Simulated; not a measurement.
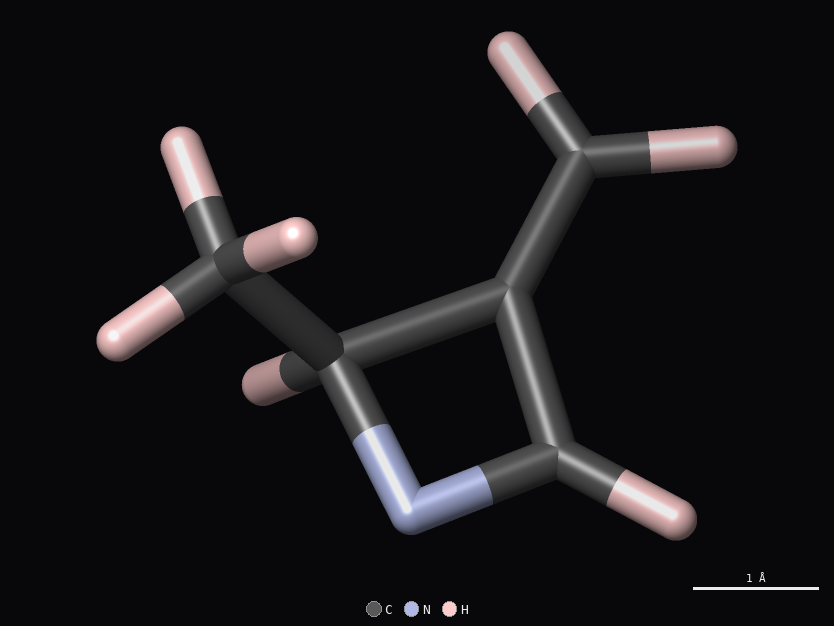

The picture shows the input geometry.

The calculation was set up as follows.

```yaml
crystal:
  periodic: [false, false, false]
  atoms:
    - {symbol: C, position_ang: [0.976353, -1.646089, -0.472326]}
    - {symbol: C, position_ang: [0.005349, -0.885177, 0.005210]}
    - {symbol: C, position_ang: [-0.976166, -0.914176, 1.084905]}
    - {symbol: N, position_ang: [-1.510181, 0.239699, 0.880519]}
    - {symbol: C, position_ang: [-0.600366, 0.484492, -0.288784]}
    - {symbol: C, position_ang: [0.276910, 1.700624, -0.147911]}
    - {symbol: H, position_ang: [1.572755, -1.330184, -1.321062]}
    - {symbol: H, position_ang: [1.208323, -2.608566, -0.030190]}
    - {symbol: H, position_ang: [-1.247701, -1.628216, 1.860214]}
    - {symbol: H, position_ang: [-1.179223, 0.517529, -1.217302]}
    - {symbol: H, position_ang: [-0.333549, 2.606172, -0.130866]}
    - {symbol: H, position_ang: [0.853719, 1.655646, 0.778347]}
    - {symbol: H, position_ang: [0.974078, 1.773444, -0.985955]}
basis:
  gaussian: {orbitals: "6-31G*"}
hamiltonian: {xc: {name: PBE}}
md: {timestep: 1 fs, n_steps: 20, ensemble: nvt_langevin, temperature: 500, initial_velocities: maxwell_boltzmann, friction: 0.01, seed: 633}
```

It was started with:

```sh
dft run in.yaml --threads 4 --pin off --events-out ev --progress --plain --max-ram 10444MiB
```

What the program printed (its end):

```
mean field -6777.91273418 eV, -249.0836987470 hartree, gradient 1.4e-5 eV, S^2 0.000000; 1 other end points of the search recorded, 0 dependent functions left out
the calculation of the forces begins
reference -6777.91275818 eV, -249.0836996288 hartree; 22, 22 occupied and 82, 82 virtual orbitals, 1307 factors
md step    20: t =    20.00 fs  T =   333.8 K  F+E_penalty+E_count = -6777.91273418 eV  E_kin = 0.560927 eV  (55 SCF iters)
Total energy: -6777.91275818 eV, -249.0836996288 hartree
Atom 0 at     1.024006    -1.638923    -0.452712 Å, force    -0.437875    -0.588842     0.542659 eV/Å
Atom 1 at     0.057210    -0.861088     0.093266 Å, force    -0.090733    -0.098307    -0.007596 eV/Å
Atom 2 at    -0.936343    -0.823643     1.204014 Å, force    -0.109434     0.376069    -1.221146 eV/Å
Atom 3 at    -1.607579     0.266545     0.868268 Å, force     1.388249    -0.489052    -0.519667 eV/Å
Atom 4 at    -0.604260     0.461696    -0.356469 Å, force    -1.657267    -1.654337     0.916119 eV/Å
Atom 5 at     0.208342     1.683678    -0.301761 Å, force     0.638666     1.155174    -1.964876 eV/Å
Atom 6 at     1.553318    -1.355325    -1.370748 Å, force    -0.129982     0.134592     0.036610 eV/Å
Atom 7 at     1.279624    -2.658173    -0.067427 Å, force    -0.115877     0.771560    -0.001835 eV/Å
Atom 8 at    -1.216791    -1.512153     2.003283 Å, force     0.090366    -0.138735     0.324945 eV/Å
Atom 9 at    -1.208061     0.331834    -1.300540 Å, force     0.453908     0.307728     0.515849 eV/Å
Atom 10 at    -0.397361     2.567438    -0.141253 Å, force    -0.601041     0.526593     0.050120 eV/Å
Atom 11 at     0.992719     1.727453     0.446135 Å, force     0.449528    -0.393597     0.347507 eV/Å
Atom 12 at     0.639804     1.809930    -1.346365 Å, force     0.121491     0.091154     0.981310 eV/Å
Dipole moment:     0.344259    -0.176742    -0.192529 e Å
```

The calculation finished and met its thresholds.

Run time: a run of the calculation behind this (13 atoms in its input) took 27 s of wall time on 4 threads of Arm Neoverse V1. The host was shared with other jobs. The program was a development build.
